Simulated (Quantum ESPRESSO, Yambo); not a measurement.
# Quasiparticle gap of SnSeS (1T monolayer (Janus)) in Yambo, part 3 of 3

Aim: the G0W0 gap of SnSeS (1T monolayer (Janus)) on PBE, step by step.

Quantum ESPRESSO 7.5 and Yambo 5.3.0; PBE and many-body steps on it, plane waves. Known limits of the many-body steps: not at the basis limit; exchange with frozen shells missing; no spin-orbit coupling.

So far. Step 3 (Bands along the symmetry lines): The gap is 0.956 eV, −0.059 eV from the run before at this level. Step 4 (Empty states on the mesh, 6×6×1 mesh, 266 bands): On this mesh the gap is 0.956 eV.

## (6) Screening and self-energy, 6×6×1 mesh, 266 bands, screening to 163.3 eV

G0W0 replaces the xc potential by the self-energy, built once from these orbitals. Only a window of levels is corrected, while the sums run over the empty bands that the input names.

This step: G0W0 on PBE, plane waves, norm-conserving pseudopotentials.

gw3.in

```
HF_and_locXC
gw0
dyson
ppa
em1d
rim_cut
rim_w
RandQpts= 3000000
RandGvec= 100 RL
CUTGeo= "slab z"
RandGvecW= 9 RL
EXXRLvcs= 78 Ry
VXCRLvcs= 312 Ry
Chimod= "HARTREE"
% BndsRnXp
 1 | 266 |
%
NGsBlkXp= 12 Ry
% LongDrXp
 1 | 1 | 0 |
%
% GbndRnge
 1 | 266 |
%
DysSolver= "n"
ExtendOut
PPAPntXp= 27.21138 eV
% QPkrange
 1 | 1 | 17 | 20 |
 4 | 4 | 17 | 20 |
%
```

Run with:

```
> OMP_NUM_THREADS=1 mpirun -n 4 yambo -F gw3.in -J gw3 -C gw3 > gw3.log
```

The log of the run:

```text
 Yambo, version 5.3.0

 [02] CORE Variables Setup
 =========================

  [... cell, symmetries and grids as in the set-up ...]

  [02.05] Energies & Occupations
  ==============================

  [X] === General ===
  [X] Electronic Temperature                        :  0.000000  0.000000 [eV K]
  [X] Bosonic    Temperature                        :  0.000000  0.000000 [eV K]
  [X] Finite Temperature mode                       : no
  [X] El. density                                   :  0.19299E+24 [cm-3]
  [X] Fermi Level                                   : -0.832841 [eV]

  [X] === Gaps and Widths ===
  [X] Conduction Band Min                           :  0.955861 [eV]
  [X] Valence Band Max                              :  0.000000 [eV]
  [X] Filled Bands                                  :  18
  [X] Empty Bands                                   :   19  266
  [X] Direct Gap                                    :  1.353899 [eV]
  [X] Direct Gap localized at k                     :   4
  [X] Indirect Gap                                  :  0.955861 [eV]
  [X] Indirect Gap between kpts                     :   1   4
  [X] Last valence band width                       :  0.768594 [eV]
  [X] 1st conduction band width                     :  1.298304 [eV]

 [03] Transferred momenta grid and indexing
 ==========================================

 IBZ Q-points                                      :   7
 BZ  Q-points                                      :   36

 K/Q-points units:
 rlu = crystal or reduced units; cc = cartesian coordinates; iku = interal k-units

 Q [1]          [rlu]:  0.000000  0.000000  0.000000
 Q [2]          [rlu]:  0.47490E-17  0.16667       0.0000
 Q [3]          [rlu]:  0.94980E-17  0.33333       0.0000
 Q [4]          [rlu]: -0.14247E-16 -0.50000       0.0000
 Q [5]          [rlu]:  0.166667  0.166667  0.000000
 Q [6]          [rlu]:  0.166667  0.333333  0.000000
 Q [7]          [rlu]:  0.333333  0.333333  0.000000

 [04] Coloumb potential Random Integration (RIM)
 ===============================================

 Performing RIM of v_slab

  [04.01] RIM initialization
  ==========================

  * Diagonal components only detected *

  8 x (sBL volume)        :  0.043788 [a.u.]
  sBZ random points       :  3000000
  Points outside the sBZ  :  24001124
  RL volume               :  0.197045 [a.u.]
  Integrated volume       :  0.197035 [a.u.]

  [04.02] RIM integrals
  =====================

  Gamma point sphere radius             :  0.039648 [a.u.]
  Points outside the sphere             :  2398760
  [Int_sBZ(q=0) 1/q^2]*(Vol_sBZ)^(-1/3) =:  7.501584
                                 should be <:  7.795600

  Summary of Coulomb integrals for non-metallic bands |Q|[au] RIM/Bare

  Q [1] 0.100000E-4 0.962284 * Q [2] 0.168858 1.002943
  Q [5] 0.292470 1.025942 * Q [3] 0.337715 1.024230
  Q [6] 0.446755 1.017703 * Q [4] 0.506573 1.014875
  Q [7] 0.584940 1.011225
  Non-periodic chartesian directions : none
  Optical renormalization            :  28.34589 [au]
  Polarizability dimension           : length

 [05] Coloumb potential CutOffslab
 =================================

 Cut directionsZ
 Slab Cutoff:Z
 Symmetry test passed : yes

 [06] Dipoles
 ============

  [06.01] Setup: observables and procedures
  =========================================

  [WARNING] [x,Vnl] slows the Dipoles computation. To neglect it rename the ns.kb_pp file

 [07] Dynamic Dielectric Matrix (PPA)
 ====================================

 [WR./gw3//ndb.pp]---------------------------------------------------------------
  Brillouin Zone Q/K grids (IBZ/BZ)                :    7   36    7   36
  RL vectors                                       :  17509 [WF]
  Coulomb cutoff potential                         : slab z
  Electronic Temperature                           :  0.000000 [K]
  Bosonic    Temperature                           :  0.000000 [K]
  PPA    diel. fun.  energies                      : Perdew, Burke & Ernzerhof(X)+Perdew, Burke & Ernzerhof(C)
  wavefunctions                                    : Perdew, Burke & Ernzerhof(X)+Perdew, Burke & Ernzerhof(C)
  Global Gauge                                     : length
  X matrix size                                    :   847
  X band range                                     :    1  266
  X e/h energy range                               : -1.000000 -1.000000 [eV]
  X Time ordering                                  : R
  X Hxc Kernel                                     : HARTREE
  X Drude frequency                                :  0.000000  0.000000
  X poles                                          :  100.0000 [o/o]
  RL vectors in the sum                            :  17509
  [r,Vnl] included                                 : yes
  Field direction                                  :  0.707107E-5  0.707107E-5   0.00000
  BZ energy Double Grid                            : no
  BZ energy DbGd points                            : 0
  BZ Q point size factor                           : -1.000000
  X Optical Averaged directions                    : none

 [08] Local Exchange-Correlation + Non-Local Fock
 ================================================

 [VXC] Plane waves :  116949
 [EXS] Plane waves :  14509

 QP @ state[ 1 ] K range:  1  1
 QP @ state[ 1 ] b range:  17  20
 QP @ state[ 2 ] K range:   4   4
 QP @ state[ 2 ] b range:  17  20

 [xc] Functional : Perdew, Burke & Ernzerhof(X)+Perdew, Burke & Ernzerhof(C)
 [xc] LIBXC used to calculate xc functional
  PP Number of Atomic Species                      :  3
  NLCC RL compoments                               :  116949
  PP Number of Atomic Species                      :  3
  NLCC RL compoments                               :  116949

 [xc] E_xc :  -22.20046 [Ha]
      E_xc :  -44.40091 [Ry]

  Local XC kind (lXC) : Perdew, Burke & Ernzerhof(X)+Perdew, Burke & Ernzerhof(C)
  Non-Local XC kind (nlXC) : Hartree-Fock

  Corrections @ K [1] :  [eV]
 <17|nlXC|17> = -16.88432  0.10486E-17 <17|lXC|17> = -13.82535 -0.29503E-17
 <18|nlXC|18> = -16.88432  0.23737E-18 <18|lXC|18> = -13.82535  0.37763E-15
 <19|nlXC|19> = -9.578030 -0.35762E-17 <19|lXC|19> = -12.33337  0.000000
 <20|nlXC|20> = -7.320643  0.14243E-17 <20|lXC|20> = -10.80428  0.000000

  Corrections @ K [4] :  [eV]
 <17|nlXC|17> = -16.06916 -0.11247E-16 <17|lXC|17> = -12.81633  0.000000
 <18|nlXC|18> = -16.36784  0.23617E-17 <18|lXC|18> = -13.42518 -0.14161E-15
 <19|nlXC|19> = -9.279658  0.28487E-17 <19|lXC|19> = -12.02853  0.94408E-16
 <20|nlXC|20> = -6.854845 -0.16430E-17 <20|lXC|20> = -10.56561  0.12391E-15

 [09] Dyson equation: Newton solver
 ==================================

  [09.01] RIM-W interpolation
  ===========================

  [WARNING] RIM-W works only for 2D semiconductors with slab cutoff
  Found compatible q grid: 2D
  q_min[ 1 ]:  0.16667      0.97091E-11   0.0000     [rlu]
   0.166667  0.083333  0.000000 [iku]
  q_min[ 2 ]:  0.47490E-17  0.16667       0.0000     [rlu]
   0.50786E-11  0.16667       0.0000     [iku]
  G-vectors :   9
  G-vectors loaded:   63
  Number of interpolated frequencies:  2

  Evaluating coefficients q = 0
  Evaluating coefficients q = 0

  [09.02] RIM-W integrals
  =======================

  8 x (sBL volume)        :  0.043788 [a.u.]
  sBZ random points       :  3000000
  Points outside the sBZ  :  24001124
  RL volume               :  0.197045 [a.u.]
  Integrated volume       :  0.197035 [a.u.]

  [09.03] RIM integrals
  =====================

  Comparison between head Wc = W - v averages: < Wc > [au] RIM-W/RIM

   < -Wc [Q = 1] > 0.317793E-1 0.356559E-4 * < -Wc [Q = 2] > 0.005302 0.005131
   < -Wc [Q = 3] > 0.101709E-2 0.998644E-3 * < -Wc [Q = 4] > 0.352497E-3 0.348647E-3
   < -Wc [Q = 5] > 0.001470 0.001441 * < -Wc [Q = 6] > 0.499737E-3 0.494846E-3
   < -Wc [Q = 7] > 0.243363E-3 0.242119E-3

  Comparison between head Wc = W - v averages: < Wc > [au] RIM-W/RIM

   < -Wc [G = 1,G`=0] > 0.317793E-1 0.356559E-4 * < -Wc [G = 2,G`=0] >-0.001834 0.000000
   < -Wc [G = 3,G`=0] >-0.001834 0.000000 * < -Wc [G = 4,G`=0] >-0.956940E-5  0.00000
   < -Wc [G = 5,G`=0] >-0.955240E-5  0.00000 * < -Wc [G = 6,G`=0] > 0.143870E-3  0.00000
   < -Wc [G = 7,G`=0] > 0.143852E-3  0.00000 * < -Wc [G = 8,G`=0] >-0.255646E-4  0.00000
   < -Wc [G = 9,G`=0] >-0.255634E-4  0.00000

 [10] G0W0 (W PPA)
 =================

 [  GW  ] Bands range     :    1  266
 [GW/PPA] G damping       :  0.100000 [eV]

 QP @ state[ 1 ] K range:  1  1
 QP @ state[ 1 ] b range:  17  20
 QP @ state[ 2 ] K range:   4   4
 QP @ state[ 2 ] b range:  17  20

  Sc/G bands                                       :    1  266
  Sc/G damping                                     :  0.100000 ev
  Sc bands terminator                              : no
  Sx RL components                                 :  14509

  QP @ state[ 1 ] K range                          :  1  1
  QP @ state[ 1 ] b range                          :  17  20
  QP @ state[ 2 ] K range                          :   4   4
  QP @ state[ 2 ] b range                          :  17  20
  GF energies kind                                 : Perdew, Burke & Ernzerhof(X)+Perdew, Burke & Ernzerhof(C)
  GF WF`s kind                                     : Perdew, Burke & Ernzerhof(X)+Perdew, Burke & Ernzerhof(C)
  Xs energies kind                                 : Perdew, Burke & Ernzerhof(X)+Perdew, Burke & Ernzerhof(C)
  Xs WF`s kind                                     : Perdew, Burke & Ernzerhof(X)+Perdew, Burke & Ernzerhof(C)

 [14] Game Over & Game summary
```

This step gave:

```yaml
g0w0_gap_on_the_points_computed: 2.457 eV
starting_gap_on_the_mesh: 0.9559 eV
k_of_the_valence_top: 0, 0, 0
k_of_the_conduction_bottom: 0, -0.5, 0
least_direct_g0w0_gap_on_the_computed_points: 2.692 eV
z_at_the_valence_top: 0.7581
z_at_the_conduction_bottom: 0.7697
```

The gap on the mesh goes from 0.96 eV to 2.46 eV, a correction of +1.50 eV. The start differs from the 1.01 eV found before because the two sample other k points.

Limits: finite bands, cutoff and mesh; exchange with frozen shells missing; no spin-orbit coupling. v1 is the top filled band, c1 the lowest empty one. The levels before and after the correction (eV, zero at the valence-band top of each column):

```
           conduction bottom  valence top
Kohn-Sham               0.96         0.00
     G0W0               2.46         0.00
```

```
                   level  energy (eV)
Kohn-Sham        Γ v2-v1        0.000
Kohn-Sham           Γ c1        1.636
Kohn-Sham           Γ c2        3.276
Kohn-Sham  (0 -0.5 0) v2       -0.714
Kohn-Sham  (0 -0.5 0) v1       -0.398
Kohn-Sham  (0 -0.5 0) c1        0.956
Kohn-Sham  (0 -0.5 0) c2        4.260
     G0W0        Γ v2-v1        0.000
     G0W0           Γ c1        3.096
     G0W0           Γ c2        4.695
     G0W0  (0 -0.5 0) v2       -0.585
     G0W0  (0 -0.5 0) v1       -0.235
     G0W0  (0 -0.5 0) c1        2.457
     G0W0  (0 -0.5 0) c2        5.735
```

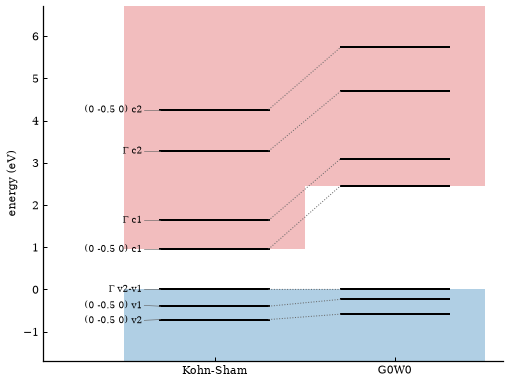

Levels before and after the correction. Shaded: valence and conduction bands.

## (7) Where the time went

Times are wall times on the hardware named with each run, good to a factor of about two.

```
                          step    time  memory (GiB)
                  ground state    27 s          0.61
bands along the symmetry lines    16 s          0.47
      empty states on the mesh   100 s           1.6
```

## (8) Summary of results

| Quantity | Value |
| --- | --- |
| PBE gap | 0.96 eV, indirect |
| G0W0 gap on the mesh | 2.46 eV |
| GW settings | 6×6×1 mesh, 266 bands, screening to 163.3 eV, Godby-Needs plasmon pole |
| known limits | not at the basis limit; exchange with frozen shells missing; no spin-orbit coupling |

What this shows: G0W0 moves the gap on the mesh from 0.96 eV to 2.46 eV (+1.50 eV), with Z of 0.76 and 0.77 at the edges. Only 2 of the mesh's irreducible points were corrected, so a valley elsewhere could overtake. The dearest step here is «screening and self-energy». Bands and cutoff are finite, so the gap is not at the basis limit. The miss can reach some tenths of an eV and take either sign; the mesh is an error of its own. In the G0W0 run levels were corrected at 2 k points alone, so a gap called «on the mesh» is the least over those, and an edge elsewhere would be missed. The norm-conserving file of at least one element keeps a d shell over frozen s and p shells of the same row. Exchange with those shells is missing from the self-energy, an error of 0.3 to 0.9 eV in cases checked, whose sign depends on which edge lies on those atoms. The many-body steps are scalar-relativistic: spin-orbit coupling is not in them.

[Paths, hosts, dates, memory and timing lines, banners, echoed tables and standing remarks are left out of the program output.]

[Logs are printed without paths, hosts, clocks, repeated set-up lines and the standing remarks that a program may print on its own settings, such as how far it seeks lower states.]

[Runs of the session that timed out or met a known fault of the program may be left out.]

[Hosts, paths, dates, database ids (printed as entryN), source tags and the programs' standing remarks are cut or masked in the printed files.]
